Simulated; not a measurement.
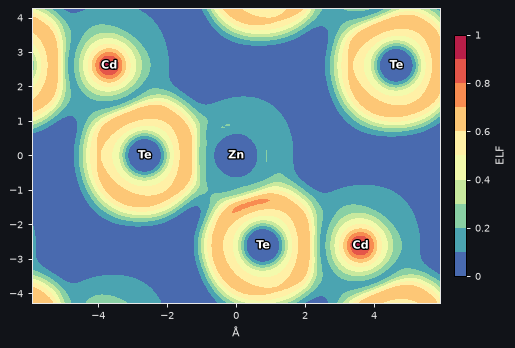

Figure 1: ZnCd2Te3. Electron localisation function on the (110) plane of the conventional cell.

Space group P3m1; a structure generated by program, which may or may not match a known phase; changed on purpose from its base cell (volume × 0.97, shape and atoms relaxed).

All numbers below come from DFT PBE, scalar-relativistic, plane waves, PAW.

Core electrons are frozen (PAW), and the valence fields are smoothed inside the atomic spheres.

```xyz
6
Lattice="4.5235 0.0000 0.0000 -2.2617 3.9175 0.0000 0.0000 0.0000 11.1521" Properties=species:S:1:pos:R:3 pbc="T T T"
Zn    0.0000    2.6116    7.4508
Cd    0.0000    0.0000   11.0572
Cd    2.2618    1.3058    3.7658
Te    2.2618    1.3058    0.9448
Te    0.0000    2.6116    4.7979
Te    0.0000    0.0000    8.2279
```

Q: Interpret the plot.

A: The section cuts through Zn, Cd and Te sites. Zn–Te (2.65 Å): the ELF is about 0.65 at the midpoint. Cd–Te (2.81 Å): the ELF is about 0.50 at the midpoint. Zn–Te (2.72 Å): the ELF peaks at about 0.70 in the valence shell of Te, 1.3 Å from its nucleus, and is about 0.65 at the midpoint. The features right at Cd lie inside the PAW spheres, where the map follows smoothed inner orbitals and isn't to be read closely.

Q: Does the calculation give a band gap?

A: It is gapped, with a Kohn–Sham gap of 0.67 eV on the k-point mesh (the band edges may lie off the mesh, which would make the gap smaller).

Time and hardware: the PBE fixed-volume relaxation behind this (6 atoms in its input) needed 5.6 min on one thread of Arm Neoverse V2, with a peak memory of 0.88 GiB. Launch command: `dft run input.yaml --threads 1 --pin off --max-ram 2560MiB --backend cpu --events-out ev --progress --plain --runs-dir out`. The host was shared, and the program was a development build.
